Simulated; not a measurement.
# Bi on the B site in BAs: how the atoms around it move

Bi on the B site in BAs, a crystal with space group F4̄3m: charge state −1, in a supercell of 54 atoms whose total spin moment was set to 1 μB. The atoms were relaxed with r²SCAN.

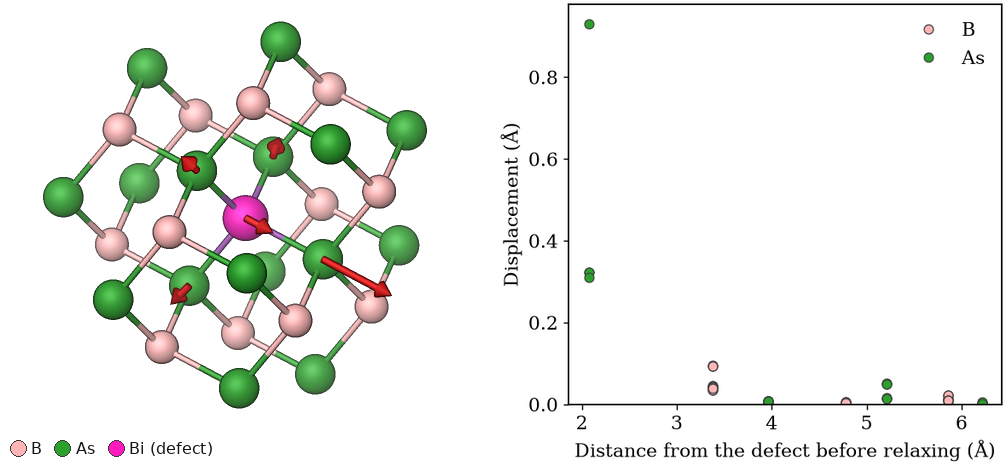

Left: the surroundings of the defect before relaxing, with arrows 2 times as long as the displacements. Right: how far each other atom moves.

The nearest neighbours of the Bi atom are four As. Their distance from it grows from 2.07 to 2.56 Å on average. They don't all do so alike: afterwards they lie between 2.54 and 2.63 Å away. Bi itself leaves the site's centre by 0.37 Å. The largest displacement of another atom is 0.93 Å; beyond 5.1 Å, half the shortest distance between a defect and its periodic image, no atom moves by more than 0.06 Å.

Measured cost: 35 min on 4 threads of Arm Neoverse V2, shared host (relaxation of atoms, r2SCAN, spin-polarised, BiB26As27, 54 atoms, charge -1, k-mesh 2×2×2, cutoff 500 eV).
